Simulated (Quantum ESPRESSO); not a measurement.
# The band structure of Sb

A single layer of Sb with a hexagonal cell, 1.6 Å from its lowest to its highest nuclei, a = 4.127 Å in the plane. The plot shows bands computed with PBE in Quantum ESPRESSO (a plane-wave cutoff of 1197 eV). Dots are the computed points. Zero is the top of the valence band.

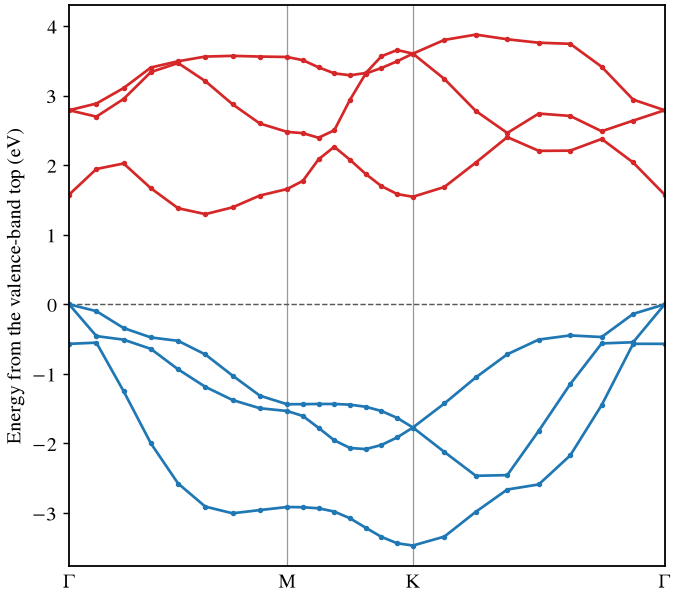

## Questions

1. Where on the path is the highest filled state?
2. Where does the lowest empty state lie?
3. Is the gap on this path direct, and how large is it?

## Answers

1. At Γ.
2. Between M and Γ (about 37 % of the way from M).
3. Indirect, 1.30 eV; the smallest vertical gap is 1.58 eV.

Gaps from PBE tend to fall short of measured ones, often by a third or more. Spin–orbit coupling is left out.

Measured cost of this study's runs, whether or not they are used above (Quantum ESPRESSO's pw.x, PBE, Sb, 2 atoms, cutoff 88 Ry), all on 4 MPI ranks of Arm Neoverse V2, shared host:

| run | k-mesh | wall time |
| --- | --- | --- |
| SCF | 9×9×1 | 21 s |
| bands at fixed density | – | 13 s |

Each time is that of one step. Some steps read the files of earlier runs, which need not all be listed here.

[This study's Quantum ESPRESSO runs used version 7.5.]
